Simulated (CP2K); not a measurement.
# Methoxycyclopropane: C 1s absorption

Methoxycyclopropane (C₄H₈O) as a free molecule: its C 1s excitations, computed by linear-response time-dependent DFT in CP2K (PBE with 45 % exact exchange, aug-cc-pVDZ basis) at a relaxed geometry; the core level is corrected by the GW2X method. Each line is drawn as a Gaussian of 0.4 eV full width. Dashed lines mark the ionisation thresholds.

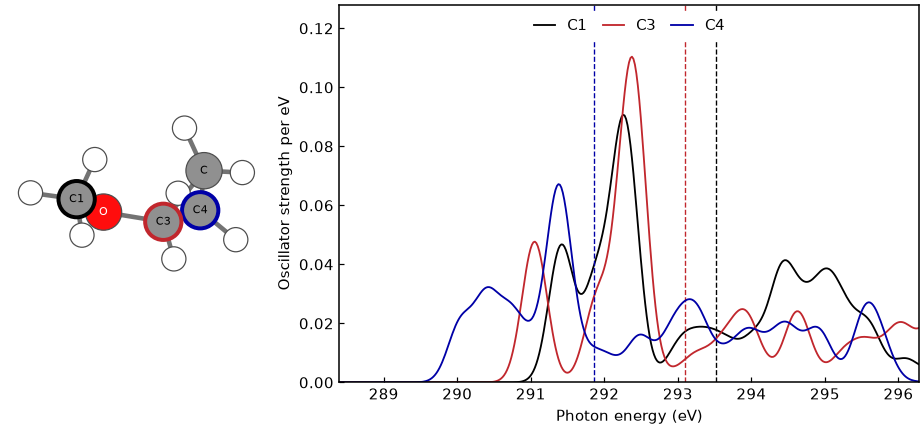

The first maxima lie at 290.4 eV for C4 (bonded to two C and two H), 291.1 eV for C3 (bonded to two C, O and H) and 291.4 eV for C1 (bonded to O and three H). The level of C1 is the deepest: its ionisation energy, 293.5 eV, exceeds that of C4 by 1.7 eV. C4 stands for two atoms with the same bonds; the curves are for one atom. C 1s lines computed in this way lie anywhere from about right to 2.5 eV too high, depending on the molecule; vibrations are left out. Above the threshold the continuum is cut into single lines by the finite basis, so their positions mean little.

Measured cost: 30 s on 2 threads of Arm Neoverse V2, shared host (CP2K, core-level spectrum, PBEh(45%), all-electron, C4H8O, 13 atoms, basis aug-cc-pVDZ).
